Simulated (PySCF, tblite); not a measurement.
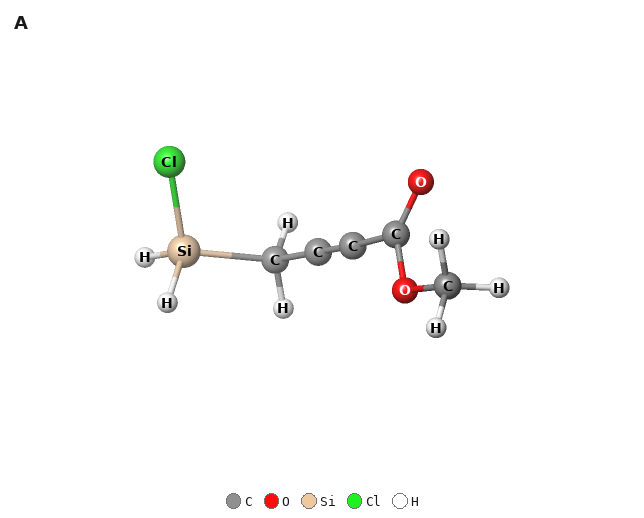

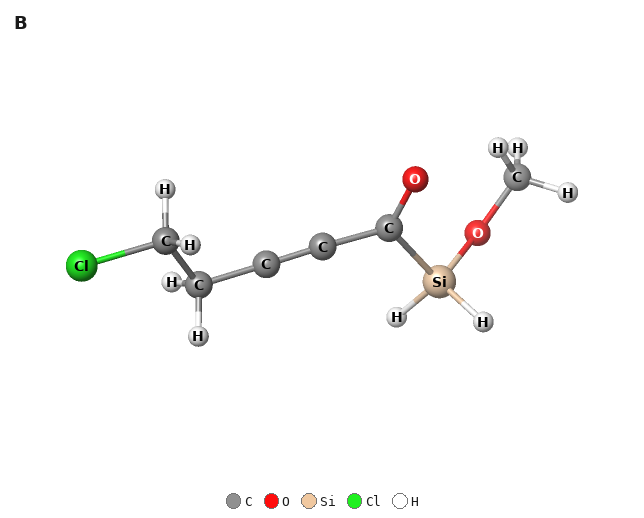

Two related species, optimised with GFN2-xTB; properties computed with PySCF 2.14.0. Both: charge 0, singlet.

**Identify both.**

A is C5H7ClO2Si (COC(=O)C#CC[SiH2]Cl), B is C6H9ClO2Si (CO[SiH2]C(=O)C#CCCCl).

Compare them. With PBE0/pcSseg-1: dipole moment (D), HOMO–LUMO gap (eV), HOMO energy (Kohn–Sham orbital) (eV), shielding of Si (ppm), Hirshfeld charge of Si (e), IAO charge of Si (e). With GFN2-xTB: mean Si–C length (Å), mean Si–H length (Å).

```csv
quantity,A,B
dipole moment (D),3.35,1.09
HOMO–LUMO gap (eV),6.82,4.89
HOMO energy (Kohn–Sham orbital) (eV),−7.88,−7.08
shielding of Si (ppm),364.9,399.8
Hirshfeld charge of Si (e),0.37,0.40
IAO charge of Si (e),0.83,0.98
mean Si–C length (Å),1.922,1.939
mean Si–H length (Å),1.460,1.459
```

Each is one conformer, and GFN2-xTB frequency runs at these geometries show minima.

The geometry is semi-empirical. Around Si such bond lengths and angles can be off by a tenth of an ångström or more and by several degrees, and values that hang on the shape move with them.

Wall-clock times with 16 to 19 atoms in the input: PBE0/pcSseg-1 NMR shielding in PySCF (2 runs), 68 s to 1.9 min each. They ran on one thread of Arm Neoverse N1. Each time covers all that its run computed. The hosts were shared with other jobs.
